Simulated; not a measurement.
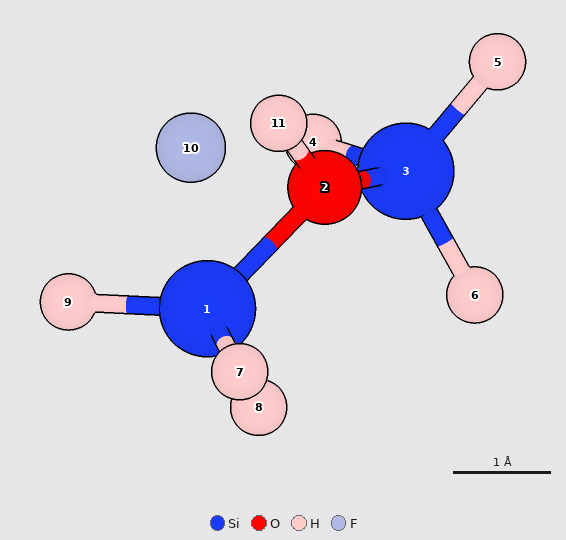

The starting structure (ball-and-stick view, seen at a tilt; atoms are numbered from 1 in the order of the input).

**Molecular dynamics of Si2H7OF (part 1 of 4)**

- system: Si2H7OF
- method: RKS PBE-D4/def2-SVP

It belongs to a series of runs on one base structure; here: dynamics from the highest image of the converged band. Figures and captions count atoms from 1; the log counts them from 0 in places.

### Log
```
Engine: dft, aarch64-unknown-linux-gnu
Functional definition: PBE
  parameter kappa = 0.804
  parameter beta = 0.06672455060314922
  exchange = pbe_x(kappa = kappa, mu = beta*pi^2/3)
  correlation = pbe_c(beta = beta)
1089 factors; their error is unknown
mean field evaluation 1: about -20607.1916 eV, gradient 5.2e1 eV
mean field evaluation 2: about -20593.4601 eV, gradient 1.0e2 eV
mean field evaluation 4: about -20611.8677 eV, gradient 8.0e0 eV
mean field evaluation 8: about -20611.9719 eV, gradient 2.0e-1 eV
mean field evaluation 16: about -20611.8931 eV, gradient 4.4e-5 eV
mean field -20611.89310130 eV, -757.4731002297 hartree, gradient 4.4e-5 eV, S^2 0.000000; 0 other end points of the search recorded, 0 dependent functions left out
the calculation of the forces begins
reference -20611.89313910 eV, -757.4731016191 hartree; 26, 26 occupied and 73, 73 virtual orbitals, 1089 factors
md step     0: t =     0.00 fs  T =   300.0 K  F+E_penalty+E_count = -20612.09802003 eV  E_kin = 0.349002 eV  conserved = -20611.74901803 eV  (25 SCF iters)
these checks for a lower state are left out or cut short: starts, cluster_reference, orbital_swaps, neighbouring_geometries, increment
1089 factors; their error is unknown
mean field -20611.89004376 eV, -757.4729878672 hartree, gradient 2.4e-5 eV, S^2 0.000000; 0 other end points of the search recorded, 0 dependent functions left out
the calculation of the forces begins
reference -20611.89008160 eV, -757.4729892580 hartree; 26, 26 occupied and 73, 73 virtual orbitals, 1089 factors
md step     1: t =     0.50 fs  T =   297.2 K  F+E_penalty+E_count = -20612.09478373 eV  E_kin = 0.345789 eV  conserved = -20611.74899467 eV  (29 SCF iters)
[... from here on the SCF iterations and repeated set-up lines of each step are left out, up to the last step ...]
md step     2: t =     1.00 fs  T =   289.5 K  F+E_penalty+E_count = -20612.08575675 eV  E_kin = 0.336815 eV  conserved = -20611.74894222 eV  (29 SCF iters)
md step     3: t =     1.50 fs  T =   277.6 K  F+E_penalty+E_count = -20612.07175512 eV  E_kin = 0.322887 eV  conserved = -20611.74886821 eV  (28 SCF iters)
md step     4: t =     2.00 fs  T =   262.3 K  F+E_penalty+E_count = -20612.05393883 eV  E_kin = 0.305156 eV  conserved = -20611.74878319 eV  (29 SCF iters)
md step     5: t =     2.50 fs  T =   245.0 K  F+E_penalty+E_count = -20612.03365621 eV  E_kin = 0.284961 eV  conserved = -20611.74869532 eV  (29 SCF iters)
md step     6: t =     3.00 fs  T =   226.7 K  F+E_penalty+E_count = -20612.01230241 eV  E_kin = 0.263688 eV  conserved = -20611.74861404 eV  (29 SCF iters)
md step     7: t =     3.50 fs  T =   208.6 K  F+E_penalty+E_count = -20611.99118606 eV  E_kin = 0.242643 eV  conserved = -20611.74854346 eV  (29 SCF iters)
md step     8: t =     4.00 fs  T =   191.6 K  F+E_penalty+E_count = -20611.97143452 eV  E_kin = 0.222946 eV  conserved = -20611.74848891 eV  (29 SCF iters)
md step     9: t =     4.50 fs  T =   176.6 K  F+E_penalty+E_count = -20611.95391748 eV  E_kin = 0.205464 eV  conserved = -20611.74845316 eV  (29 SCF iters)
md step    10: t =     5.00 fs  T =   164.0 K  F+E_penalty+E_count = -20611.93920439 eV  E_kin = 0.190767 eV  conserved = -20611.74843721 eV  (29 SCF iters)
md step    11: t =     5.50 fs  T =   154.0 K  F+E_penalty+E_count = -20611.92754908 eV  E_kin = 0.179109 eV  conserved = -20611.74844028 eV  (29 SCF iters)
md step    12: t =     6.00 fs  T =   146.5 K  F+E_penalty+E_count = -20611.91889999 eV  E_kin = 0.170440 eV  conserved = -20611.74846003 eV  (29 SCF iters)
md step    13: t =     6.50 fs  T =   141.4 K  F+E_penalty+E_count = -20611.91293459 eV  E_kin = 0.164440 eV  conserved = -20611.74849424 eV  (29 SCF iters)
md step    14: t =     7.00 fs  T =   138.0 K  F+E_penalty+E_count = -20611.90910911 eV  E_kin = 0.160571 eV  conserved = -20611.74853768 eV  (29 SCF iters)
md step    15: t =     7.50 fs  T =   135.9 K  F+E_penalty+E_count = -20611.90673339 eV  E_kin = 0.158148 eV  conserved = -20611.74858562 eV  (29 SCF iters)
md step    16: t =     8.00 fs  T =   134.5 K  F+E_penalty+E_count = -20611.90505796 eV  E_kin = 0.156426 eV  conserved = -20611.74863203 eV  (29 SCF iters)
md step    17: t =     8.50 fs  T =   133.0 K  F+E_penalty+E_count = -20611.90337845 eV  E_kin = 0.154709 eV  conserved = -20611.74866920 eV  (27 SCF iters)
md step    18: t =     9.00 fs  T =   131.1 K  F+E_penalty+E_count = -20611.90115321 eV  E_kin = 0.152464 eV  conserved = -20611.74868916 eV  (31 SCF iters)
md step    19: t =     9.50 fs  T =   128.5 K  F+E_penalty+E_count = -20611.89812234 eV  E_kin = 0.149436 eV  conserved = -20611.74868590 eV  (31 SCF iters)
md step    20: t =    10.00 fs  T =   125.3 K  F+E_penalty+E_count = -20611.89440427 eV  E_kin = 0.145750 eV  conserved = -20611.74865475 eV  (31 SCF iters)
md step    21: t =    10.50 fs  T =   122.0 K  F+E_penalty+E_count = -20611.89055023 eV  E_kin = 0.141952 eV  conserved = -20611.74859803 eV  (30 SCF iters)
md step    22: t =    11.00 fs  T =   119.5 K  F+E_penalty+E_count = -20611.88750955 eV  E_kin = 0.138986 eV  conserved = -20611.74852363 eV  (30 SCF iters)
md step    23: t =    11.50 fs  T =   118.7 K  F+E_penalty+E_count = -20611.88649228 eV  E_kin = 0.138045 eV  conserved = -20611.74844691 eV  (29 SCF iters)
md step    24: t =    12.00 fs  T =   120.6 K  F+E_penalty+E_count = -20611.88872329 eV  E_kin = 0.140335 eV  conserved = -20611.74838808 eV  (30 SCF iters)
md step    25: t =    12.50 fs  T =   126.2 K  F+E_penalty+E_count = -20611.89513015 eV  E_kin = 0.146764 eV  conserved = -20611.74836654 eV  (30 SCF iters)
md step    26: t =    13.00 fs  T =   135.5 K  F+E_penalty+E_count = -20611.90604602 eV  E_kin = 0.157651 eV  conserved = -20611.74839466 eV  (30 SCF iters)
md step    27: t =    13.50 fs  T =   148.3 K  F+E_penalty+E_count = -20611.92102333 eV  E_kin = 0.172551 eV  conserved = -20611.74847279 eV  (30 SCF iters)
md step    28: t =    14.00 fs  T =   163.5 K  F+E_penalty+E_count = -20611.93883145 eV  E_kin = 0.190243 eV  conserved = -20611.74858824 eV  (30 SCF iters)
md step    29: t =    14.50 fs  T =   179.6 K  F+E_penalty+E_count = -20611.95765244 eV  E_kin = 0.208934 eV  conserved = -20611.74871892 eV  (30 SCF iters)
md step    30: t =    15.00 fs  T =   194.8 K  F+E_penalty+E_count = -20611.97542117 eV  E_kin = 0.226581 eV  conserved = -20611.74884066 eV  (30 SCF iters)
md step    31: t =    15.50 fs  T =   207.4 K  F+E_penalty+E_count = -20611.99020588 eV  E_kin = 0.241274 eV  conserved = -20611.74893155 eV  (30 SCF iters)
md step    32: t =    16.00 fs  T =   216.2 K  F+E_penalty+E_count = -20612.00053614 eV  E_kin = 0.251556 eV  conserved = -20611.74898054 eV  (31 SCF iters)
md step    33: t =    16.50 fs  T =   220.6 K  F+E_penalty+E_count = -20612.00559463 eV  E_kin = 0.256609 eV  conserved = -20611.74898514 eV  (31 SCF iters)
md step    34: t =    17.00 fs  T =   220.3 K  F+E_penalty+E_count = -20612.00526445 eV  E_kin = 0.256315 eV  conserved = -20611.74894939 eV  (30 SCF iters)
md step    35: t =    17.50 fs  T =   215.9 K  F+E_penalty+E_count = -20612.00005570 eV  E_kin = 0.251171 eV  conserved = -20611.74888503 eV  (26 SCF iters)
md step    36: t =    18.00 fs  T =   208.1 K  F+E_penalty+E_count = -20611.99094295 eV  E_kin = 0.242139 eV  conserved = -20611.74880384 eV  (30 SCF iters)
md step    37: t =    18.50 fs  T =   198.1 K  F+E_penalty+E_count = -20611.97917791 eV  E_kin = 0.230460 eV  conserved = -20611.74871784 eV  (30 SCF iters)
md step    38: t =    19.00 fs  T =   186.9 K  F+E_penalty+E_count = -20611.96610343 eV  E_kin = 0.217467 eV  conserved = -20611.74863653 eV  (30 SCF iters)
md step    39: t =    19.50 fs  T =   175.7 K  F+E_penalty+E_count = -20611.95299858 eV  E_kin = 0.204431 eV  conserved = -20611.74856715 eV  (30 SCF iters)
md step    40: t =    20.00 fs  T =   165.4 K  F+E_penalty+E_count = -20611.94096154 eV  E_kin = 0.192447 eV  conserved = -20611.74851422 eV  (30 SCF iters)
md step    41: t =    20.50 fs  T =   156.7 K  F+E_penalty+E_count = -20611.93083282 eV  E_kin = 0.182353 eV  conserved = -20611.74847944 eV  (30 SCF iters)
md step    42: t =    21.00 fs  T =   150.2 K  F+E_penalty+E_count = -20611.92315738 eV  E_kin = 0.174693 eV  conserved = -20611.74846448 eV  (29 SCF iters)
md step    43: t =    21.50 fs  T =   145.9 K  F+E_penalty+E_count = -20611.91817061 eV  E_kin = 0.169703 eV  conserved = -20611.74846783 eV  (30 SCF iters)
md step    44: t =    22.00 fs  T =   143.8 K  F+E_penalty+E_count = -20611.91581433 eV  E_kin = 0.167327 eV  conserved = -20611.74848756 eV  (30 SCF iters)
md step    45: t =    22.50 fs  T =   143.8 K  F+E_penalty+E_count = -20611.91576823 eV  E_kin = 0.167248 eV  conserved = -20611.74852011 eV  (30 SCF iters)
md step    46: t =    23.00 fs  T =   145.2 K  F+E_penalty+E_count = -20611.91750073 eV  E_kin = 0.168939 eV  conserved = -20611.74856178 eV  (29 SCF iters)
md step    47: t =    23.50 fs  T =   147.6 K  F+E_penalty+E_count = -20611.92033584 eV  E_kin = 0.171726 eV  conserved = -20611.74860968 eV  (29 SCF iters)
md step    48: t =    24.00 fs  T =   150.3 K  F+E_penalty+E_count = -20611.92352960 eV  E_kin = 0.174874 eV  conserved = -20611.74865575 eV  (29 SCF iters)
md step    49: t =    24.50 fs  T =   152.7 K  F+E_penalty+E_count = -20611.92637680 eV  E_kin = 0.177683 eV  conserved = -20611.74869341 eV  (28 SCF iters)
md step    50: t =    25.00 fs  T =   154.4 K  F+E_penalty+E_count = -20611.92832272 eV  E_kin = 0.179608 eV  conserved = -20611.74871449 eV  (28 SCF iters)
md step    51: t =    25.50 fs  T =   155.0 K  F+E_penalty+E_count = -20611.92908722 eV  E_kin = 0.180375 eV  conserved = -20611.74871196 eV  (28 SCF iters)
md step    52: t =    26.00 fs  T =   154.8 K  F+E_penalty+E_count = -20611.92877377 eV  E_kin = 0.180094 eV  conserved = -20611.74867991 eV  (28 SCF iters)
md step    53: t =    26.50 fs  T =   154.1 K  F+E_penalty+E_count = -20611.92794274 eV  E_kin = 0.179323 eV  conserved = -20611.74861953 eV  (26 SCF iters)
md step    54: t =    27.00 fs  T =   153.9 K  F+E_penalty+E_count = -20611.92759895 eV  E_kin = 0.179062 eV  conserved = -20611.74853721 eV  (28 SCF iters)
md step    55: t =    27.50 fs  T =   155.3 K  F+E_penalty+E_count = -20611.92907514 eV  E_kin = 0.180628 eV  conserved = -20611.74844720 eV  (28 SCF iters)
md step    56: t =    28.00 fs  T =   159.4 K  F+E_penalty+E_count = -20611.93379826 eV  E_kin = 0.185427 eV  conserved = -20611.74837110 eV  (28 SCF iters)
md step    57: t =    28.50 fs  T =   167.3 K  F+E_penalty+E_count = -20611.94296804 eV  E_kin = 0.194639 eV  conserved = -20611.74832936 eV  (27 SCF iters)
md step    58: t =    29.00 fs  T =   179.6 K  F+E_penalty+E_count = -20611.95723670 eV  E_kin = 0.208899 eV  conserved = -20611.74833720 eV  (27 SCF iters)
md step    59: t =    29.50 fs  T =   196.1 K  F+E_penalty+E_count = -20611.97647992 eV  E_kin = 0.228082 eV  conserved = -20611.74839810 eV  (28 SCF iters)
md step    60: t =    30.00 fs  T =   216.0 K  F+E_penalty+E_count = -20611.99974537 eV  E_kin = 0.251243 eV  conserved = -20611.74850249 eV  (29 SCF iters)
md step    61: t =    30.50 fs  T =   237.9 K  F+E_penalty+E_count = -20612.02540139 eV  E_kin = 0.276771 eV  conserved = -20611.74862998 eV  (28 SCF iters)
md step    62: t =    31.00 fs  T =   260.2 K  F+E_penalty+E_count = -20612.05144691 eV  E_kin = 0.302690 eV  conserved = -20611.74875688 eV  (28 SCF iters)
md step    63: t =    31.50 fs  T =   281.1 K  F+E_penalty+E_count = -20612.07588676 eV  E_kin = 0.327027 eV  conserved = -20611.74886026 eV  (29 SCF iters)
md step    64: t =    32.00 fs  T =   299.3 K  F+E_penalty+E_count = -20612.09708160 eV  E_kin = 0.348157 eV  conserved = -20611.74892433 eV  (29 SCF iters)
md step    65: t =    32.50 fs  T =   313.8 K  F+E_penalty+E_count = -20612.11399326 eV  E_kin = 0.365049 eV  conserved = -20611.74894384 eV  (29 SCF iters)
md step    66: t =    33.00 fs  T =   324.4 K  F+E_penalty+E_count = -20612.12628718 eV  E_kin = 0.377366 eV  conserved = -20611.74892143 eV  (28 SCF iters)
md step    67: t =    33.50 fs  T =   331.3 K  F+E_penalty+E_count = -20612.13429891 eV  E_kin = 0.385434 eV  conserved = -20611.74886482 eV  (28 SCF iters)
md step    68: t =    34.00 fs  T =   335.3 K  F+E_penalty+E_count = -20612.13889704 eV  E_kin = 0.390108 eV  conserved = -20611.74878903 eV  (29 SCF iters)
md step    69: t =    34.50 fs  T =   337.4 K  F+E_penalty+E_count = -20612.14126887 eV  E_kin = 0.392561 eV  conserved = -20611.74870825 eV  (29 SCF iters)
md step    70: t =    35.00 fs  T =   338.7 K  F+E_penalty+E_count = -20612.14269204 eV  E_kin = 0.394056 eV  conserved = -20611.74863571 eV  (27 SCF iters)
md step    71: t =    35.50 fs  T =   340.2 K  F+E_penalty+E_count = -20612.14432173 eV  E_kin = 0.395740 eV  conserved = -20611.74858153 eV  (27 SCF iters)
md step    72: t =    36.00 fs  T =   342.5 K  F+E_penalty+E_count = -20612.14702823 eV  E_kin = 0.398477 eV  conserved = -20611.74855115 eV  (26 SCF iters, 3 dispersion substeps)
md step    73: t =    36.50 fs  T =   346.2 K  F+E_penalty+E_count = -20612.15130655 eV  E_kin = 0.402761 eV  conserved = -20611.74854522 eV  (27 SCF iters, 3 dispersion substeps)
md step    74: t =    37.00 fs  T =   351.3 K  F+E_penalty+E_count = -20612.15726476 eV  E_kin = 0.408705 eV  conserved = -20611.74855956 eV  (27 SCF iters, 3 dispersion substeps)
md step    75: t =    37.50 fs  T =   357.7 K  F+E_penalty+E_count = -20612.16468825 eV  E_kin = 0.416101 eV  conserved = -20611.74858680 eV  (29 SCF iters, 3 dispersion substeps)
md step    76: t =    38.00 fs  T =   364.9 K  F+E_penalty+E_count = -20612.17315572 eV  E_kin = 0.424539 eV  conserved = -20611.74861702 eV  (28 SCF iters, 3 dispersion substeps)
md step    77: t =    38.50 fs  T =   372.7 K  F+E_penalty+E_count = -20612.18217833 eV  E_kin = 0.433533 eV  conserved = -20611.74864582 eV  (29 SCF iters, 3 dispersion substeps)
md step    78: t =    39.00 fs  T =   380.5 K  F+E_penalty+E_count = -20612.19129672 eV  E_kin = 0.442627 eV  conserved = -20611.74867022 eV  (29 SCF iters, 3 dispersion substeps)
md step    79: t =    39.50 fs  T =   388.0 K  F+E_penalty+E_count = -20612.20011789 eV  E_kin = 0.451425 eV  conserved = -20611.74869287 eV  (29 SCF iters, 3 dispersion substeps)
md step    80: t =    40.00 fs  T =   395.0 K  F+E_penalty+E_count = -20612.20827092 eV  E_kin = 0.459550 eV  conserved = -20611.74872097 eV  (28 SCF iters, 3 dispersion substeps)
md step    81: t =    40.50 fs  T =   401.1 K  F+E_penalty+E_count = -20612.21531624 eV  E_kin = 0.466558 eV  conserved = -20611.74875802 eV  (28 SCF iters, 3 dispersion substeps)
md step    82: t =    41.00 fs  T =   405.6 K  F+E_penalty+E_count = -20612.22069321 eV  E_kin = 0.471892 eV  conserved = -20611.74880147 eV  (28 SCF iters, 3 dispersion substeps)
md step    83: t =    41.50 fs  T =   408.2 K  F+E_penalty+E_count = -20612.22376850 eV  E_kin = 0.474929 eV  conserved = -20611.74883992 eV  (27 SCF iters, 3 dispersion substeps)
md step    84: t =    42.00 fs  T =   408.4 K  F+E_penalty+E_count = -20612.22401233 eV  E_kin = 0.475156 eV  conserved = -20611.74885652 eV  (27 SCF iters, 3 dispersion substeps)
md step    85: t =    42.50 fs  T =   406.1 K  F+E_penalty+E_count = -20612.22124996 eV  E_kin = 0.472414 eV  conserved = -20611.74883600 eV  (27 SCF iters, 3 dispersion substeps)
md step    86: t =    43.00 fs  T =   401.5 K  F+E_penalty+E_count = -20612.21588660 eV  E_kin = 0.467113 eV  conserved = -20611.74877330 eV  (27 SCF iters, 3 dispersion substeps)
md step    87: t =    43.50 fs  T =   395.7 K  F+E_penalty+E_count = -20612.20899061 eV  E_kin = 0.460316 eV  conserved = -20611.74867436 eV  (27 SCF iters, 3 dispersion substeps)
md step    88: t =    44.00 fs  T =   389.9 K  F+E_penalty+E_count = -20612.20218148 eV  E_kin = 0.453622 eV  conserved = -20611.74855918 eV  (27 SCF iters, 3 dispersion substeps)
md step    89: t =    44.50 fs  T =   385.8 K  F+E_penalty+E_count = -20612.19731496 eV  E_kin = 0.448859 eV  conserved = -20611.74845604 eV  (28 SCF iters, 3 dispersion substeps)
md step    90: t =    45.00 fs  T =   384.8 K  F+E_penalty+E_count = -20612.19604453 eV  E_kin = 0.447651 eV  conserved = -20611.74839310 eV  (28 SCF iters, 3 dispersion substeps)
md step    91: t =    45.50 fs  T =   387.7 K  F+E_penalty+E_count = -20612.19938755 eV  E_kin = 0.450998 eV  conserved = -20611.74838955 eV  (26 SCF iters, 3 dispersion substeps)
md step    92: t =    46.00 fs  T =   394.5 K  F+E_penalty+E_count = -20612.20743939 eV  E_kin = 0.458992 eV  conserved = -20611.74844720 eV  (27 SCF iters, 3 dispersion substeps)
md step    93: t =    46.50 fs  T =   404.7 K  F+E_penalty+E_count = -20612.21934906 eV  E_kin = 0.470799 eV  conserved = -20611.74855005 eV  (27 SCF iters, 3 dispersion substeps)
md step    94: t =    47.00 fs  T =   416.8 K  F+E_penalty+E_count = -20612.23357355 eV  E_kin = 0.484906 eV  conserved = -20611.74866740 eV  (27 SCF iters, 3 dispersion substeps)
md step    95: t =    47.50 fs  T =   429.4 K  F+E_penalty+E_count = -20612.24833582 eV  E_kin = 0.499568 eV  conserved = -20611.74876782 eV  (27 SCF iters, 3 dispersion substeps)
md step    96: t =    48.00 fs  T =   441.2 K  F+E_penalty+E_count = -20612.26211358 eV  E_kin = 0.513285 eV  conserved = -20611.74882907 eV  (27 SCF iters, 3 dispersion substeps)
md step    97: t =    48.50 fs  T =   451.4 K  F+E_penalty+E_count = -20612.27398905 eV  E_kin = 0.525146 eV  conserved = -20611.74884285 eV  (27 SCF iters, 3 dispersion substeps)
md step    98: t =    49.00 fs  T =   459.8 K  F+E_penalty+E_count = -20612.28376083 eV  E_kin = 0.534941 eV  conserved = -20611.74881950 eV  (27 SCF iters, 3 dispersion substeps)
md step    99: t =    49.50 fs  T =   466.8 K  F+E_penalty+E_count = -20612.29180653 eV  E_kin = 0.543032 eV  conserved = -20611.74877426 eV  (27 SCF iters, 3 dispersion substeps)
md step   100: t =    50.00 fs  T =   472.9 K  F+E_penalty+E_count = -20612.29883135 eV  E_kin = 0.550107 eV  conserved = -20611.74872397 eV  (27 SCF iters, 3 dispersion substeps)
md step   101: t =    50.50 fs  T =   478.8 K  F+E_penalty+E_count = -20612.30562612 eV  E_kin = 0.556950 eV  conserved = -20611.74867651 eV  (27 SCF iters, 3 dispersion substeps)
md step   102: t =    51.00 fs  T =   485.1 K  F+E_penalty+E_count = -20612.31294822 eV  E_kin = 0.564316 eV  conserved = -20611.74863204 eV  (27 SCF iters, 3 dispersion substeps)
md step   103: t =    51.50 fs  T =   492.5 K  F+E_penalty+E_count = -20612.32151793 eV  E_kin = 0.572931 eV  conserved = -20611.74858693 eV  (28 SCF iters, 3 dispersion substeps)
md step   104: t =    52.00 fs  T =   501.6 K  F+E_penalty+E_count = -20612.33206103 eV  E_kin = 0.583520 eV  conserved = -20611.74854099 eV  (28 SCF iters, 3 dispersion substeps)
md step   105: t =    52.50 fs  T =   513.0 K  F+E_penalty+E_count = -20612.34530815 eV  E_kin = 0.596809 eV  conserved = -20611.74849933 eV  (27 SCF iters, 3 dispersion substeps)
md step   106: t =    53.00 fs  T =   527.3 K  F+E_penalty+E_count = -20612.36191325 eV  E_kin = 0.613442 eV  conserved = -20611.74847113 eV  (27 SCF iters, 3 dispersion substeps)
md step   107: t =    53.50 fs  T =   544.8 K  F+E_penalty+E_count = -20612.38230794 eV  E_kin = 0.633842 eV  conserved = -20611.74846624 eV  (27 SCF iters, 3 dispersion substeps)
md step   108: t =    54.00 fs  T =   565.7 K  F+E_penalty+E_count = -20612.40654374 eV  E_kin = 0.658052 eV  conserved = -20611.74849143 eV  (27 SCF iters, 3 dispersion substeps)
md step   109: t =    54.50 fs  T =   589.4 K  F+E_penalty+E_count = -20612.43418302 eV  E_kin = 0.685634 eV  conserved = -20611.74854904 eV  (27 SCF iters, 3 dispersion substeps)
md step   110: t =    55.00 fs  T =   615.2 K  F+E_penalty+E_count = -20612.46427534 eV  E_kin = 0.715643 eV  conserved = -20611.74863216 eV  (27 SCF iters, 3 dispersion substeps)
md step   111: t =    55.50 fs  T =   641.9 K  F+E_penalty+E_count = -20612.49545262 eV  E_kin = 0.746721 eV  conserved = -20611.74873128 eV  (27 SCF iters, 3 dispersion substeps)
```

The PBE-D4/def2-SVP dynamics run behind this (11 atoms in its input) needed 5.8 min on 2 threads of Arm Neoverse V1, with a peak memory of 0.13 GiB. Launch command: `dft run input.yaml --threads 2 --pin off --max-ram 3072MiB --backend cpu --events-out ev --progress --plain --runs-dir out`. The host was shared with other jobs. The program was a development build.
